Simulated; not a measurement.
# SiBI: what a guessed cell relaxes into, part 3 of 4

Where does this trial cell of SiBI go when cell and atoms are let free?

DFT PBE, scalar-relativistic, plane waves, PAW.

## (5) Final relaxation

The end of the coarse run is made exact in the group found at a tolerance of 0.06 Å and reduced to its primitive cell.

input.yaml reads:

```yaml
crystal:
  lattice:
    - [3.3910500141, 0.0, 0.0]
    - [0.0, 3.3910500141, 0.0]
    - [0.0, 0.0, 10.4516570692]
  atoms:
    - { symbol: Si, position: [0.5, 0.0, 0.1235386783] }
    - { symbol: Si, position: [0.0, 0.5, 0.8764613217] }
    - { symbol: B, position: [0.0, 0.0, 0.0] }
    - { symbol: B, position: [0.5, 0.5, 0.0] }
    - { symbol: I, position: [0.5, 0.0, 0.6893393892] }
    - { symbol: I, position: [0.0, 0.5, 0.3106606108] }
basis:
  ecutwfc: 420
kpoints:
  mp_grid: { grid: [12, 12, 4] }
hamiltonian:
  xc: pbe
scf:
  occupations: { method: gaussian, width: 0.1 }
output:
  forces: true
  stress: true
  eigenvalues: true
  write_density: true
  write_potential: true
  elf: true
  volumetric_format: npy
relax:
  adjacent_minimum: "off"
  f_tol: 0.01
  max_steps: 80
  cell: { stress_tol: 0.05 }
```

Command:

```bash
dft run input.yaml --threads 1 --pin off --max-ram 2048MiB --backend cpu --events-out ev --progress --plain --runs-dir out
```

What it wrote:

```text
Warning: RAYON_NUM_THREADS=1 ignored (pool sized by the plan → 1); use --threads N
Engine: dft, aarch64-unknown-linux-gnu
Pseudopotentials: kind: paw
Pseudopotential: Si, paw, valence charge 4, recommended cutoff 420 eV (normal), Si.paw
Pseudopotential: B, paw, valence charge 3, recommended cutoff 420 eV (normal), B.paw
Pseudopotential: I, paw, valence charge 17, recommended cutoff 420 eV (normal), I.paw
Functional definition: PBE
  parameter kappa = 0.804
  parameter beta = 0.06672455060314922
  exchange = pbe_x(kappa = kappa, mu = beta*pi^2/3)
  correlation = pbe_c(beta = beta)
Crystal: 6 atoms, lattice volume = 120.186 Å³
Basis set: ecut = 420 eV, 2359 PW (Γ), exchange–correlation on 48×48×144 points (8 copies of the dense FFT grid, shifted against one another)
Bands: 30, of which v1, the nominal top of the filled ones, is band 24 counted from 1 (23 counted from 0)
Symmetry: 16 space group operations
Space group: P4/nmm (ITA 129), of the structure as read, at distance tolerance 4.9e-5 Å
k-points: 84 of 576
Non-local potential: Si, projectors of the file, l = 0: 2, l = 1: 2, l = 2: 2
Non-local potential: B, projectors of the file, l = 0: 2, l = 1: 2, l = 2: 1
Non-local potential: I, projectors of the file, l = 0: 2, l = 1: 2, l = 2: 2, l = 3: 2
PAW form: soft (Blöchl's): semilocal exchange-correlation on the pseudo side does not see the compensation charge
PAW one-centre angular grid: Si, 110 points (default); XC on 64 Gauss nodes
PAW one-centre angular grid: B, 110 points (default); XC on 64 Gauss nodes
PAW one-centre angular grid: I, 590 points (default); XC on 64 Gauss nodes
Initial density: superposition of atomic densities (neutral atoms: chi_scale 0, normalization atom), corrected by the library's trained network
Initial wavefunctions: pseudopotential atomic-orbital guess
Functional: x = pbe(κ = 0.804, μ = 0.2195149727645171), c = pbe(β = 0.06672455060314922)
SCF iter   1: F=—  HF=-16605.474558 eV  |F-HF|=—  |Δ(HF+E_count)|=         —  Δρ=6.99e-3  dr2=4.22e-1  ethr=1.77e-3  ⟨swp⟩=6.8  Hψ=11920  notcnv=0
preconditioner: auto → LDOS  [metal: Δε(μ)=0.034 eV  Ē_g=8.660 eV  σ=0.100 eV  W_gap=0.19  n_scr=26 (ndim 8)  ℏωp=17.9 eV  f_vac=0.059  D(μ)=2.43/eV (n_scr^D=10)  β→1.0]
SCF iter   2: F=—  HF=-16605.435806 eV  |F-HF|=—  |Δ(HF+E_count)|=   3.88e-2  Δρ=2.51e-3  dr2=1.50e-2  ethr=8.80e-4  ⟨swp⟩=2.1  Hψ=3571  notcnv=0  defer=83
SCF iter   3: F=—  HF=-16605.432953 eV  |F-HF|=—  |Δ(HF+E_count)|=   2.85e-3  Δρ=5.44e-4  dr2=1.83e-3  ethr=3.12e-5  ⟨swp⟩=2.0  Hψ=3291  notcnv=0  defer=83
SCF iter   4: F=—  HF=-16605.432741 eV  |F-HF|=—  |Δ(HF+E_count)|=   2.12e-4  Δρ=1.20e-4  dr2=6.01e-5  ethr=3.81e-6  ⟨swp⟩=2.0  Hψ=2935  notcnv=0  defer=83
SCF iter   5: F=—  HF=-16605.432738 eV  |F-HF|=—  |Δ(HF+E_count)|=   2.93e-6  Δρ=3.97e-5  dr2=2.98e-6  ethr=1.25e-7  ⟨swp⟩=2.0  Hψ=3468  notcnv=0  defer=83
SCF iter   6: F=—  HF=-16605.432738 eV  |F-HF|=—  |Δ(HF+E_count)|=   4.70e-7  Δρ=8.89e-6  dr2=1.20e-7  ethr=6.21e-9  ⟨swp⟩=2.0  Hψ=4286  notcnv=0  defer=83
SCF iter   7: F=-16605.432738 eV  HF=-16605.432738 eV  |F-HF|=7.60e-10  |Δ(HF+E_count)|=   7.16e-9  Δρ=1.80e-6  dr2=3.60e-9  ethr=2.08e-10  ⟨swp⟩=12.7  Hψ=17316  notcnv=0
SCF 1 converged in 7 iterations: F = -16605.432738 eV  dr2 = 3.60e-9
relax step   1: F+E_penalty+E_count = -16605.43273759 eV  Δ(F+E_penalty+E_count) = +0.000e0 eV  max|allowed force component| = 3.484e-1 eV/Å  Δτ_max = 0.0000 Å  P = +0.091 GPa  Ω = 120.186 Å³  (7 SCF iters, dr2 threshold 1.00e-7 eV, accepted)
Crystal: 6 atoms, lattice volume = 119.551 Å³
Basis set: ecut = 420 eV, 2347 PW (Γ), exchange–correlation on 48×48×144 points (8 copies of the dense FFT grid, shifted against one another)
Initial density: handed on by an earlier stage of this run
Initial wavefunctions: those handed on with the density
iter 1 solved again at ethr=2.00e-6 eV; its pass at ethr=3.10e-3 eV (dr2=9.60e-4 eV) is discarded
SCF iter   1: F=—  HF=-16605.444251 eV  |F-HF|=—  |Δ(HF+E_count)|=         —  Δρ=9.07e-4  dr2=9.67e-4  ethr=2.00e-6  ⟨swp⟩=3.0  Hψ=14167  notcnv=0
preconditioner: auto → LDOS  [metal: Δε(μ)=0.010 eV  Ē_g=8.674 eV  σ=0.100 eV  W_gap=0.06  n_scr=26 (ndim 8)  ℏωp=18.0 eV  f_vac=0.069  D(μ)=2.82/eV (n_scr^D=18)  β→1.0]
SCF iter   2: F=—  HF=-16605.444290 eV  |F-HF|=—  |Δ(HF+E_count)|=   3.93e-5  Δρ=4.15e-4  dr2=4.38e-4  ethr=2.00e-6  ⟨swp⟩=2.0  Hψ=4258  notcnv=0
SCF iter   3: F=—  HF=-16605.444201 eV  |F-HF|=—  |Δ(HF+E_count)|=   8.94e-5  Δρ=1.76e-4  dr2=7.03e-5  ethr=9.12e-7  ⟨swp⟩=2.0  Hψ=4529  notcnv=0
SCF iter   4: F=—  HF=-16605.444189 eV  |F-HF|=—  |Δ(HF+E_count)|=   1.19e-5  Δρ=4.62e-5  dr2=7.41e-6  ethr=1.46e-7  ⟨swp⟩=3.0  Hψ=4650  notcnv=0
SCF iter   5: F=-16605.444188 eV  HF=-16605.444188 eV  |F-HF|=2.36e-7  |Δ(HF+E_count)|=   7.77e-7  Δρ=1.01e-5  dr2=2.77e-7  ethr=1.25e-9  ⟨swp⟩=9.0  Hψ=19098  notcnv=0
SCF 2 converged in 5 iterations: F = -16605.444188 eV  dr2 = 2.77e-7
relax step   2: F+E_penalty+E_count = -16605.44418779 eV  Δ(F+E_penalty+E_count) = -1.145e-2 eV  max|allowed force component| = 1.608e-1 eV/Å  Δτ_max = 0.0237 Å  P = +0.362 GPa  Ω = 119.551 Å³  energy of the carried Pulay correction = +2.067e-4 eV  (5 SCF iters, dr2 threshold 6.00e-7 eV, accepted)
Crystal: 6 atoms, lattice volume = 120.488 Å³
Basis set: ecut = 420 eV, 2367 PW (Γ), exchange–correlation on 48×48×144 points (8 copies of the dense FFT grid, shifted against one another)
iter 1 solved again at ethr=2.04e-4 eV; its pass at ethr=3.10e-3 eV (dr2=9.80e-2 eV) is discarded
SCF iter   1: F=—  HF=-16605.456434 eV  |F-HF|=—  |Δ(HF+E_count)|=         —  Δρ=2.78e-3  dr2=9.92e-2  ethr=2.04e-4  ⟨swp⟩=1.0  Hψ=11853  notcnv=0
preconditioner: auto → LDOS  [metal: Δε(μ)=0.061 eV  Ē_g=8.689 eV  σ=0.100 eV  W_gap=0.33  n_scr=26 (ndim 8)  ℏωp=17.9 eV  f_vac=0.079  D(μ)=1.82/eV (n_scr^D=4)  β→1.0]
SCF iter   2: F=—  HF=-16605.449928 eV  |F-HF|=—  |Δ(HF+E_count)|=   6.51e-3  Δρ=1.71e-3  dr2=2.47e-2  ethr=2.04e-4  ⟨swp⟩=2.2  Hψ=3449  notcnv=0
SCF iter   3: F=—  HF=-16605.446668 eV  |F-HF|=—  |Δ(HF+E_count)|=   3.26e-3  Δρ=5.67e-4  dr2=8.77e-4  ethr=5.15e-5  ⟨swp⟩=2.8  Hψ=4532  notcnv=0
SCF iter   4: F=—  HF=-16605.446509 eV  |F-HF|=—  |Δ(HF+E_count)|=   1.58e-4  Δρ=9.78e-5  dr2=2.57e-5  ethr=1.83e-6  ⟨swp⟩=2.0  Hψ=4112  notcnv=0
SCF iter   5: F=—  HF=-16605.446507 eV  |F-HF|=—  |Δ(HF+E_count)|=   2.37e-6  Δρ=1.82e-5  dr2=2.40e-7  ethr=1.25e-9  ⟨swp⟩=12.2  Hψ=20243  notcnv=0
SCF iter   6: F=-16605.446507 eV  HF=-16605.446507 eV  |F-HF|=1.26e-8  |Δ(HF+E_count)|=   1.77e-7  Δρ=2.71e-6  dr2=1.84e-8  ethr=5.00e-10  ⟨swp⟩=7.0  Hψ=16283  notcnv=0
SCF 3 converged in 6 iterations: F = -16605.446507 eV  dr2 = 1.84e-8
relax step   3: F+E_penalty+E_count = -16605.44650716 eV  Δ(F+E_penalty+E_count) = -2.319e-3 eV  max|allowed force component| = 3.740e-2 eV/Å  Δτ_max = 0.0340 Å  P = -0.025 GPa  Ω = 120.488 Å³  energy of the carried Pulay correction = -9.781e-5 eV  (6 SCF iters, dr2 threshold 6.00e-7 eV, accepted)
Crystal: 6 atoms, lattice volume = 120.691 Å³
Basis set: ecut = 420 eV, 2375 PW (Γ), exchange–correlation on 48×48×144 points (8 copies of the dense FFT grid, shifted against one another)
iter 1 solved again at ethr=6.73e-7 eV; its pass at ethr=3.10e-3 eV (dr2=3.23e-4 eV) is discarded
SCF iter   1: F=—  HF=-16605.446921 eV  |F-HF|=—  |Δ(HF+E_count)|=         —  Δρ=3.68e-4  dr2=3.33e-4  ethr=6.73e-7  ⟨swp⟩=2.3  Hψ=13549  notcnv=0
preconditioner: auto → LDOS  [metal: Δε(μ)=0.006 eV  Ē_g=8.655 eV  σ=0.100 eV  W_gap=0.04  n_scr=26 (ndim 8)  ℏωp=17.9 eV  f_vac=0.077  D(μ)=2.38/eV (n_scr^D=10)  β→1.0]
SCF iter   2: F=—  HF=-16605.446907 eV  |F-HF|=—  |Δ(HF+E_count)|=   1.42e-5  Δρ=2.19e-4  dr2=1.74e-4  ethr=6.73e-7  ⟨swp⟩=2.9  Hψ=5453  notcnv=0
SCF iter   3: F=—  HF=-16605.446867 eV  |F-HF|=—  |Δ(HF+E_count)|=   3.99e-5  Δρ=7.25e-5  dr2=1.04e-5  ethr=3.63e-7  ⟨swp⟩=2.0  Hψ=4197  notcnv=0
SCF iter   4: F=—  HF=-16605.446864 eV  |F-HF|=—  |Δ(HF+E_count)|=   2.87e-6  Δρ=1.03e-5  dr2=2.57e-7  ethr=2.17e-8  ⟨swp⟩=2.0  Hψ=4500  notcnv=0
SCF iter   5: F=-16605.446864 eV  HF=-16605.446864 eV  |F-HF|=2.49e-9  |Δ(HF+E_count)|=   2.21e-9  Δρ=2.61e-6  dr2=6.62e-9  ethr=3.87e-10  ⟨swp⟩=10.9  Hψ=16986  notcnv=0
SCF 4 converged in 5 iterations: F = -16605.446864 eV  dr2 = 6.62e-9
relax step   4: F+E_penalty+E_count = -16605.44686380 eV  Δ(F+E_penalty+E_count) = -3.566e-4 eV  max|allowed force component| = 3.410e-2 eV/Å  Δτ_max = 0.0080 Å  P = -0.173 GPa  Ω = 120.691 Å³  energy of the carried Pulay correction = -1.637e-4 eV  (5 SCF iters, dr2 threshold 1.86e-7 eV, accepted)
Crystal: 6 atoms, lattice volume = 120.467 Å³
Basis set: ecut = 420 eV, 2371 PW (Γ), exchange–correlation on 48×48×144 points (8 copies of the dense FFT grid, shifted against one another)
iter 1 solved again at ethr=5.35e-6 eV; its pass at ethr=3.10e-3 eV (dr2=2.57e-3 eV) is discarded
SCF iter   1: F=—  HF=-16605.447407 eV  |F-HF|=—  |Δ(HF+E_count)|=         —  Δρ=5.03e-4  dr2=2.60e-3  ethr=5.35e-6  ⟨swp⟩=1.0  Hψ=11081  notcnv=0
preconditioner: auto → LDOS  [metal: Δε(μ)=0.017 eV  Ē_g=8.665 eV  σ=0.100 eV  W_gap=0.10  n_scr=26 (ndim 8)  ℏωp=17.9 eV  f_vac=0.077  D(μ)=2.46/eV (n_scr^D=10)  β→1.0]
SCF iter   2: F=—  HF=-16605.447160 eV  |F-HF|=—  |Δ(HF+E_count)|=   2.47e-4  Δρ=1.20e-4  dr2=2.87e-5  ethr=5.35e-6  ⟨swp⟩=1.9  Hψ=2660  notcnv=0
SCF iter   3: F=—  HF=-16605.447159 eV  |F-HF|=—  |Δ(HF+E_count)|=   7.83e-7  Δρ=3.47e-5  dr2=6.56e-6  ethr=5.98e-8  ⟨swp⟩=2.0  Hψ=3527  notcnv=0
SCF iter   4: F=—  HF=-16605.447158 eV  |F-HF|=—  |Δ(HF+E_count)|=   1.03e-6  Δρ=8.53e-6  dr2=4.96e-7  ethr=1.37e-8  ⟨swp⟩=2.1  Hψ=2923  notcnv=0
SCF iter   5: F=-16605.447158 eV  HF=-16605.447158 eV  |F-HF|=1.14e-8  |Δ(HF+E_count)|=   4.24e-8  Δρ=2.08e-6  dr2=1.26e-8  ethr=3.04e-10  ⟨swp⟩=11.0  Hψ=17018  notcnv=0
SCF 5 converged in 5 iterations: F = -16605.447158 eV  dr2 = 1.26e-8
relax step   5: F+E_penalty+E_count = -16605.44715773 eV  Δ(F+E_penalty+E_count) = -2.939e-4 eV  max|allowed force component| = 2.508e-3 eV/Å  Δτ_max = 0.0026 Å  P = +0.018 GPa  Ω = 120.467 Å³  energy of the carried Pulay correction = -9.097e-5 eV  (5 SCF iters, dr2 threshold 1.46e-7 eV, accepted)
Initial wavefunctions: pseudopotential atomic-orbital guess (no wavefunctions were taken with the density)
iter 1 solved again at ethr=4.41e-7 eV; its pass at ethr=3.10e-3 eV (dr2=2.12e-4 eV) is discarded
SCF iter   1: F=—  HF=-16605.446472 eV  |F-HF|=—  |Δ(HF+E_count)|=         —  Δρ=1.51e-4  dr2=6.84e-7  ethr=4.41e-7  ⟨swp⟩=3.1  Hψ=18119  notcnv=0
preconditioner: auto → LDOS  [metal: Δε(μ)=0.015 eV  Ē_g=8.668 eV  σ=0.100 eV  W_gap=0.08  n_scr=26 (ndim 8)  ℏωp=17.9 eV  f_vac=0.077  D(μ)=2.39/eV (n_scr^D=10)  β→1.0]
SCF iter   2: F=—  HF=-16605.447265 eV  |F-HF|=—  |Δ(HF+E_count)|=   7.93e-4  Δρ=5.34e-6  dr2=2.24e-7  ethr=1.42e-9  ⟨swp⟩=3.0  Hψ=4413  notcnv=0
SCF iter   3: F=—  HF=-16605.447265 eV  |F-HF|=—  |Δ(HF+E_count)|=   6.35e-8  Δρ=5.03e-6  dr2=6.44e-8  ethr=4.66e-10  ⟨swp⟩=2.0  Hψ=4193  notcnv=0
SCF iter   4: F=—  HF=-16605.447265 eV  |F-HF|=—  |Δ(HF+E_count)|=   5.78e-8  Δρ=7.20e-7  dr2=2.81e-9  ethr=1.34e-10  ⟨swp⟩=2.0  Hψ=4144  notcnv=0
SCF iter   5: F=—  HF=-16605.447265 eV  |F-HF|=—  |Δ(HF+E_count)|=   1.34e-9  Δρ=2.80e-7  dr2=2.55e-10  ethr=5.85e-12  ⟨swp⟩=2.0  Hψ=2993  notcnv=0
SCF iter   6: F=-16605.447265 eV  HF=-16605.447265 eV  |F-HF|=7.28e-12  |Δ(HF+E_count)|=  8.00e-11  Δρ=4.49e-8  dr2=8.44e-12  ethr=1.00e-12  ⟨swp⟩=8.1  Hψ=12887  notcnv=0
SCF 6 converged in 6 iterations: F = -16605.447265 eV  dr2 = 8.44e-12
relax step   6: F+E_penalty+E_count = -16605.44726464 eV  Δ(F+E_penalty+E_count) = -1.069e-4 eV  max|allowed force component| = 2.509e-3 eV/Å  Δτ_max = 0.0000 Å  P = +0.018 GPa  Ω = 120.467 Å³  stress off target by 1.95e-2 GPa  SCF on the basis re-selected at this cell (its energy is not comparable with the rows above)  (6 SCF iters)
basis re-selected at this cell: Δ(F+E_penalty+E_count) = -1.069e-4 eV, ΔP = +0.000 GPa vs the last step (what re-selecting the basis moved, of the pressure what is left beyond the Pulay correction that the steps carried, after the strain that the cell walked since its last selection, with what the two solves' SCF thresholds leave and, on support functions, any second-order correction that the steps lacked; it is no measure of the basis error at this ecutwfc). This SCF's stress stands 1.95e-2 GPa from its target on what of the cell is left free (relax.cell.stress_tol is 5.00e-2 GPa) and its largest allowed force component is 2.51e-3 eV/Å (relax.f_tol is 1.00e-2 eV/Å): within both
SCF converged after 6 iterations
Free energy (F): -16605.447265 eV
Harris-Foulkes:  -16605.447265 eV  (|F-HF|=7.28e-12)
Internal energy: -16605.435301 eV  (E = F + TS)
E sigma→0 (E₀):  -16605.441283 eV
Entropy (-TS):   -0.011964 eV (-1.994 meV/atom)
Fermi energy:    8.118087 eV
--- Per-component energies (eV) ---
  E_band       = -673.211477
  E_kinetic    = 549.354032
  E_local      = -4105.852054  (includes V_loc(G=0)·N_el)
  E_nonlocal   = -108.968556
  E_hartree    = 2127.632538
  E_xc         = -429.616915
  E_vxc        = -425.627993  (∫ρ·V_xc dr)
  E_paw        = -10811.257219  (= ΣΔE_a)
  E_vpaw       = -837.382003  (= ΣTr[D̂ρ^β])
  E_aug_tail   = 0.000028  (compensation charges beyond the density's cutoff)
  E_ewald      = -3826.727155
  E_smearing   = -0.011964  (= −TS)
  E_closure    = -0.000000  (closes the sum)
  Σ components = -16605.447265   (vs F -16605.447265, Δ=0.00e0)
--- Forces (eV/Å), atoms counted from 1 ---
  atom   1  Si     0.00000000     0.00000000     0.00250914
  atom   2  Si     0.00000000     0.00000000    -0.00250914
  atom   3  B     -0.00000000     0.00000000     0.00000000
  atom   4  B      0.00000000     0.00000000     0.00000000
  atom   5  I      0.00000000     0.00000000     0.00056652
  atom   6  I      0.00000000     0.00000000    -0.00056652
  max |Σ_I F_I| component: 4.34e-19 eV/Å
--- Stress (GPa, compression-positive) ---
        0.019516       0.000000       0.000000
        0.000000       0.019516       0.000000
        0.000000       0.000000       0.014669
  P = ⅓ Tr σ = 0.0179 GPa (0.179 kbar)
--- Band table (eV; the first three rows and the last of 84) ---
  k-point 0: bands = ["-37.1890", "-37.1890", "-37.1708", "-37.1708", "-37.1488", "-37.1488", "-37.1488", "-37.1488", "-37.1469", "-37.1469", "-6.3557", "-6.0322", "-4.5746", "-0.5646", "2.9969", "4.5002", "4.5002", "5.4939", "6.8149", "7.2879", "7.2879", "7.6201", "7.6201", "8.0068", "9.3085", "9.6917", "11.0043", "11.0043", "11.3165", "13.1711"]
  k-point 1: bands = ["-37.1890", "-37.1890", "-37.1708", "-37.1708", "-37.1488", "-37.1488", "-37.1488", "-37.1488", "-37.1469", "-37.1469", "-6.3370", "-6.0611", "-4.5563", "-0.6049", "3.1843", "4.5007", "4.5007", "5.1596", "6.8149", "7.2611", "7.2611", "7.6531", "7.6531", "8.3382", "9.3083", "9.6344", "10.9871", "10.9871", "11.1001", "13.4473"]
  k-point 2: bands = ["-37.1890", "-37.1890", "-37.1708", "-37.1708", "-37.1488", "-37.1488", "-37.1488", "-37.1488", "-37.1469", "-37.1469", "-6.3138", "-6.0941", "-4.5383", "-0.6440", "3.4268", "4.5010", "4.5010", "4.8015", "6.8150", "7.2382", "7.2382", "7.6823", "7.6823", "8.7004", "9.3079", "9.5208", "10.9031", "10.9699", "10.9699", "13.7279"]
  k-point 83: bands = ["-37.1777", "-37.1777", "-37.1670", "-37.1670", "-37.1520", "-37.1520", "-37.1520", "-37.1520", "-37.1392", "-37.1392", "-3.7329", "-3.7329", "-0.1162", "-0.1162", "0.5570", "0.5570", "2.8112", "2.8112", "3.8745", "3.8745", "5.2934", "5.2934", "5.7213", "5.7213", "6.3693", "6.3693", "12.0699", "12.0699", "12.1005", "12.1005"]
--- Relaxed structure (5 steps of the walk, 5 accepted, 1 SCFs on fresh bases) ---
  F+E_penalty+E_count = -16605.44726464 eV   max|allowed force component| = 2.509e-3 eV/Å   (the final SCF, on the basis selected at the relaxed cell)
  cell:  # Å, volume = 120.4665 Å³
    - [3.3839562681024677, 2.646794128093357e-34, 0.0]
    - [2.646794128093357e-34, 3.3839562681024677, 0.0]
    - [0.0, 0.0, 10.52002812592577]
  atoms:
    - { symbol: Si, position: [0.5, 6.119459612872639e-36, 0.1257575375424575] }
    - { symbol: Si, position: [4.570182526592491e-35, 0.5, 0.8742424624575422] }
    - { symbol: B, position: [-9.694998854955914e-35, 4.566484967914017e-36, 5.532530916680716e-20] }
    - { symbol: B, position: [0.5, 0.5, 5.532530916680718e-20] }
    - { symbol: I, position: [0.5, 2.569803281538665e-36, 0.6943415047328312] }
    - { symbol: I, position: [5.391040553213473e-35, 0.5, 0.3056584952671687] }
```

Run time: 1.7 min. Hardware: 1 thread of Arm Neoverse V2, shared host; peak memory 0.52 GiB.

The steps of the relaxation:

| step | energy from step 1 (eV/cell) | largest force component (eV/Å) | pressure (GPa) | volume (Å³) |
| --- | --- | --- | --- | --- |
| 1 | 0.0000 | 0.3484 | 0.09 | 120.19 |
| 2 | -0.0115 | 0.1608 | 0.36 | 119.55 |
| 3 | -0.0138 | 0.0374 | -0.02 | 120.49 |
| 4 | -0.0141 | 0.0341 | -0.17 | 120.69 |
| 5 | -0.0144 | 0.0025 | 0.02 | 120.47 |
| 6 | -0.0145 | 0.0025 | 0.02 | 120.47 |

Step 1 is the start. Step 6 repeats the geometry before it on a plane-wave basis chosen anew for that cell, so its energy need not be comparable with the rows above.

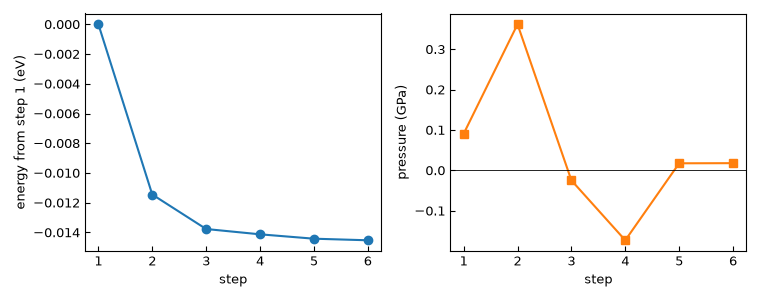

Energy and pressure along the relaxation.

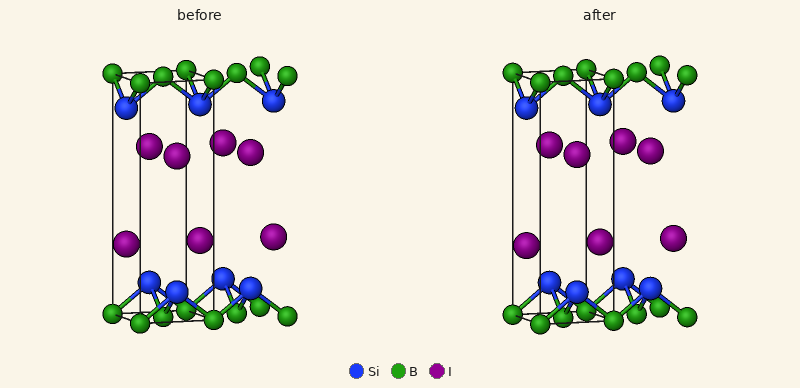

Before and after, at one scale.

|  | before | after | change |
| --- | --- | --- | --- |
| a (Å) | 3.391 | 3.384 | -0.2 % |
| b (Å) | 3.391 | 3.384 | -0.2 % |
| c (Å) | 10.452 | 10.520 | +0.7 % |
| volume (Å³/atom) | 20.03 | 20.08 | +0.2 % |
| shortest distance (Å) | 2.131 | 2.148 | +0.8 % |
| space group (0.01 Å) | P4/nmm | P4/nmm | same |

The run keeps the 16 symmetry operations of the start, so it could not have lowered the symmetry.

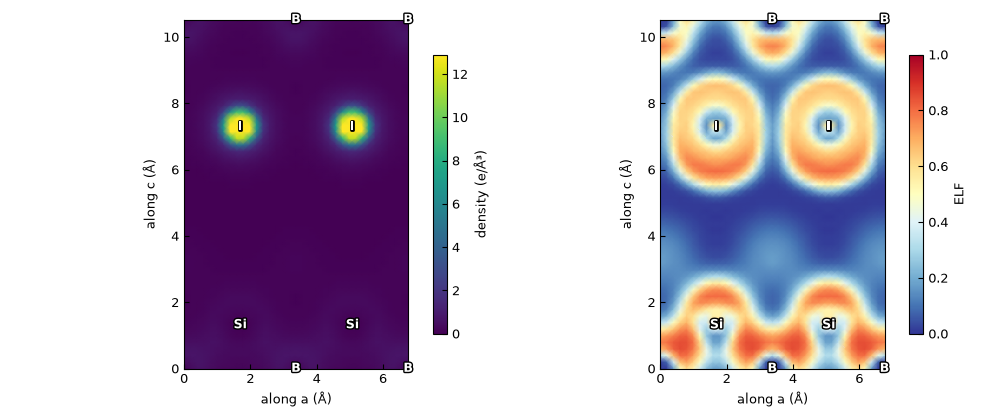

Density (left) and ELF (right) in a lattice plane of the grid's cell (edges 3.38 and 10.52 Å, at 0.000 of the third edge), which holds Si and B and I. Only atoms in the plane are labelled; the density scale stops at 12.90 e/Å³. Both are smooth fields of the valence electrons: close to the nuclei they are not physical.

The highest ELF values outside the cores: 0.85 on the B–Si line, 0.8 Å from B; 0.80 beside Si, off the lines to its neighbours, 0.9 Å from Si; 0.80 beside I, off the lines to its neighbours, 1.4 Å from I.

(Continued in part 4 of 4.)
